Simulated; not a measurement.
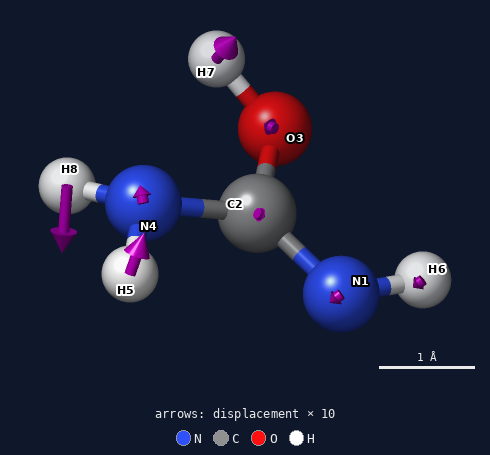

This is a relaxation of CH₄N₂O. The starting structure is drawn; purple arrows show the displacements, magnified 10 times. The two geometries are superimposed by the best rigid fit.

A ball-and-stick model, seen from a free direction.

It is one of the separated products of a reaction.

These are results of an electronic-structure code, RKS PBE0-D4/def2-TZVP, not measurements.

Input file:
```yaml
crystal:
  periodic: [false, false, false]
  atoms:
    - {symbol: N, position_ang: [-0.528841, -0.759706, -0.803981]}
    - {symbol: C, position_ang: [-0.193106, 0.461985, -0.712966]}
    - {symbol: O, position_ang: [-0.449326, 1.354038, -1.696224]}
    - {symbol: N, position_ang: [0.480563, 0.964628, 0.365766]}
    - {symbol: H, position_ang: [0.571507, 0.285986, 1.120773]}
    - {symbol: H, position_ang: [-0.911093, -0.968002, -1.718655]}
    - {symbol: H, position_ang: [0.131052, 2.116168, -1.596645]}
    - {symbol: H, position_ang: [0.197881, 1.882855, 0.669926]}
basis:
  gaussian: {orbitals: def2-TZVP}
hamiltonian: {xc: pbe0, dispersion: d4}
relax: {f_tol: 0.005, max_steps: 200}
```

Command:
```bash
dft run in.yaml --threads 4 --pin off --events-out ev --progress --plain --max-ram 9574MiB
```

Question: Atoms of which element are displaced furthest, and by how much?

Answer: Hydrogen: up to 0.075 Å, against 0.020 Å for nitrogen.

Question: Describe the change and its energy.

Answer: After 6 geometry steps the energy has fallen by 1.79 kJ/mol. Largest force component: 1.1 eV/Å at the start, 0.0041 eV/Å at the end. The largest move after the best rigid fit is that of H8, 0.075 Å. By element the largest moves are H 0.075 Å, N 0.020 Å, O 0.016 Å, C 0.011 Å. Some distances before and after: C2–N4 1.368 → 1.382 Å, N4–H5 1.019 → 1.009 Å, N1–C2 1.270 → 1.261 Å, C2–O3 1.352 → 1.358 Å. Cost: 14 s on 4 threads of Oxide Virtual Turin-like (shared host).
